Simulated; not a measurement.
**Zr2Br3: a trial structure relaxed**

Where does Zr2Br3 go from the start given, corundum type (R-3c, No. 167)?

Method: DFT PBE, scalar-relativistic, plane waves, PAW.

## 1. The starting structure

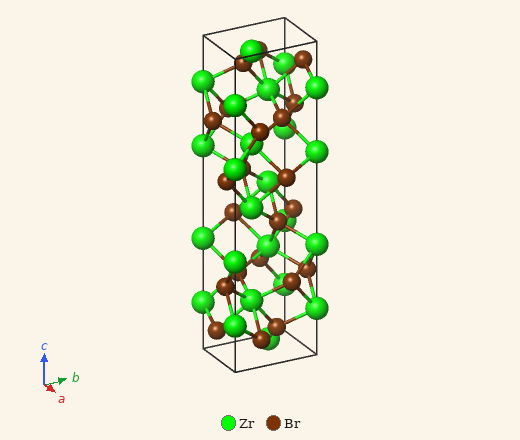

The starting structure, seen slightly off an axis (zirconium green, bromine brown). The cell drawn here is the conventional one.

As a file:

```
Zr Br
1.0
     3.39755    1.96157    6.18405
    -3.39755    1.96157    6.18405
     0.00000   -3.92315    6.18405
Zr Br
4 6
Cartesian
  0.0000 0.0000 15.8098
  0.0000 0.0000 12.0184
  0.0000 0.0000 2.7424
  0.0000 0.0000 6.5337
  -1.3165 -1.9616 7.7301
  2.3570 -0.1594 7.7301
  -1.0405 2.1210 7.7301
  1.3165 1.9616 10.8221
  -2.3570 0.1594 10.8221
  1.0405 -2.1210 10.8221
```

## 2. Probe: one point at the start

The input, input.yaml:

```yaml
crystal:
  lattice:
    - [3.3975472882, 1.9615748414, 6.1840462762]
    - [-3.3975472882, 1.9615748414, 6.1840462762]
    - [0.0, -3.9231496829, 6.1840462762]
  atoms:
    - { symbol: Zr, position: [0.85218, 0.85218, 0.85218] }
    - { symbol: Zr, position: [0.64782, 0.64782, 0.64782] }
    - { symbol: Zr, position: [0.14782, 0.14782, 0.14782] }
    - { symbol: Zr, position: [0.35218, 0.35218, 0.35218] }
    - { symbol: Br, position: [0.05625, 0.44375, 0.75] }
    - { symbol: Br, position: [0.75, 0.05625, 0.44375] }
    - { symbol: Br, position: [0.44375, 0.75, 0.05625] }
    - { symbol: Br, position: [0.94375, 0.55625, 0.25] }
    - { symbol: Br, position: [0.25, 0.94375, 0.55625] }
    - { symbol: Br, position: [0.55625, 0.25, 0.94375] }
basis:
  ecutwfc: 420
kpoints:
  mp_grid: { grid: [3, 3, 3] }
hamiltonian:
  xc: pbe
scf:
  occupations: { method: gaussian, width: 0.1 }
  lower_state_search: "off"
output:
  forces: true
  stress: true
  eigenvalues: true
```

On the command line:

```sh
dft run input.yaml --threads 1 --pin off --max-ram 2560MiB --backend cpu --events-out ev --progress --plain --runs-dir out
```

The log of the run, shortened:

```text
[...]
SCF converged after 8 iterations
Free energy (F): -33438.393932 eV
[...]
E sigma→0 (E₀):  -33438.364754 eV
Entropy (-TS):   -0.058356 eV (-5.836 meV/atom)
Fermi energy:    10.798128 eV
[...]
--- Forces (eV/Å), atoms counted from 1 ---
  atom   1  Zr    -0.00000000     0.00000000    -1.53426268
  atom   2  Zr     0.00000000    -0.00000000     1.53426268
  atom   3  Zr     0.00000000    -0.00000000     1.53426268
  atom   4  Zr     0.00000000     0.00000000    -1.53426268
  atom   5  Br     0.13305851     0.00000000    -0.00000000
  atom   6  Br    -0.06652926     0.11523205     0.00000000
  atom   7  Br    -0.06652926    -0.11523205    -0.00000000
  atom   8  Br    -0.13305851     0.00000000     0.00000000
[...]
--- Stress (GPa, compression-positive) ---
        3.040555       0.000000       0.000000
       -0.000000       3.040555      -0.000000
       -0.000000      -0.000000       3.678791
  P = ⅓ Tr σ = 3.2533 GPa (32.533 kbar)
--- Band table (eV; the first three rows and the last of 6) ---
[...]
```

Wall time 5.5 s (1 thread of Arm Neoverse V2, shared host); peak memory 0.49 GiB.

The probe gives pressure 3.3 GPa, largest force 1.53 eV/Å, gap on this mesh none (metal). With stress or forces this large, a rough relaxation on a coarse mesh goes ahead of the careful one.

(Part 1 of 3 ends here.)
